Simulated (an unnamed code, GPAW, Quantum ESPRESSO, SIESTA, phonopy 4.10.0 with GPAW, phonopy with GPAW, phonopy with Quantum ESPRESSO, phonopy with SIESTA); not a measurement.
## BiPb3 (Pm-3m): modes at Γ in several programs: from forces to phonons, GPAW PBE (own cell)

phonopy 4.10.0 with GPAW 26.7.0; DFT PBE, scalar-relativistic, plane waves, GPAW PAW setups.

The structure was built from a prototype and need not be the compound's stable phase.

Symmetry: Pm-3m, No. 221, cubic system. Conventional cell: a = 5.043 Å, b = 5.043 Å, c = 5.043 Å, α = 90.00°, β = 90.00°, γ = 90.00°. Nearest to Bi lie 12 Pb at 3.57 Å. Nearest to Pb lie 8 Pb at 3.57 Å and 4 Bi at 3.57 Å. Farther neighbours are not listed.

Worked out from the results:

| Quantity | Value |
| --- | --- |
| highest optical zone-centre mode (no LO-TO term) | 65.14 cm⁻¹ |
| lowest optical zone-centre mode | 21.25 cm⁻¹ |

No LO-TO term; unit eigenvectors of the mass-weighted matrix. The modes at Γ (shares of kinetic energy by element, %):

| mode | frequency (cm⁻¹) | symmetry | Bi % | Pb % |
| --- | --- | --- | --- | --- |
| 1 | 0.0 | T1u | 25 | 75 |
| 2 | 0.0 | T1u | 25 | 75 |
| 3 | 0.0 | T1u | 25 | 75 |
| 4 | 21.2 | T1u | 59 | 41 |
| 5 | 21.2 | T1u | 59 | 41 |
| 6 | 21.2 | T1u | 59 | 41 |
| 7 | 24.0 | T2u | 0 | 100 |
| 8 | 24.0 | T2u | 0 | 100 |
| 9 | 24.0 | T2u | 0 | 100 |
| 10 | 65.1 | T1u | 16 | 84 |
| 11 | 65.1 | T1u | 16 | 84 |
| 12 | 65.1 | T1u | 16 | 84 |

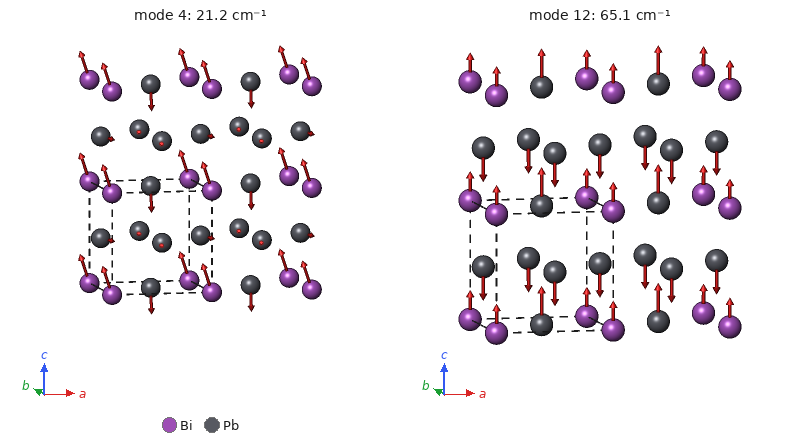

Displacement patterns of modes 4 and 12 at Γ; arrows are exaggerated. 2×1×2 cells are drawn. Some periodic images of atoms are drawn too.

The highest optical mode goes from 67.5 cm⁻¹ in the first level to 65.1 cm⁻¹, in a cell 0.5 % larger, which alone would push it that way.

What was run to get this?

The system, level and task follow from the heading and the kind of results. Meshes, cutoffs and thresholds can't be read from the results; these are the ones that the run used.

The input, phonons.py:

```python
import numpy as np
import phonopy

ph = phonopy.load('phonopy_disp.yaml', produce_fc=False, is_nac=False)
f = np.load('forces.npy')
ph.forces = f - f.mean(axis=1, keepdims=True)
ph.produce_force_constants()
ph.symmetrize_force_constants()
ph.run_qpoints([[0, 0, 0]])
print('THz', np.round(ph.qpoints.frequencies[0], 3))
ph.set_irreps([0, 0, 0], degeneracy_tolerance=0.05)
ph.show_irreps()
```

On the command line:

```sh
$ python phonons.py
```

The run (GPAW, forces on displaced supercells, PBE, BiPb3, 4 atoms, k-mesh 8×8×8, supercell 1×1×1) took 3.1 min on 4 MPI ranks of Arm Neoverse V1, shared host.

[Host names and launcher messages were left out of these logs when they were recorded.]

[Logs are printed without paths, hosts, clocks, repeated set-up lines and the standing remarks that a program may print on its own settings, such as how far it seeks lower states.]

[Hosts, paths, dates, database ids (printed as entryN), source tags and the programs' standing remarks are cut or masked in the printed files.]

[This study's Quantum ESPRESSO runs used version 7.5.]
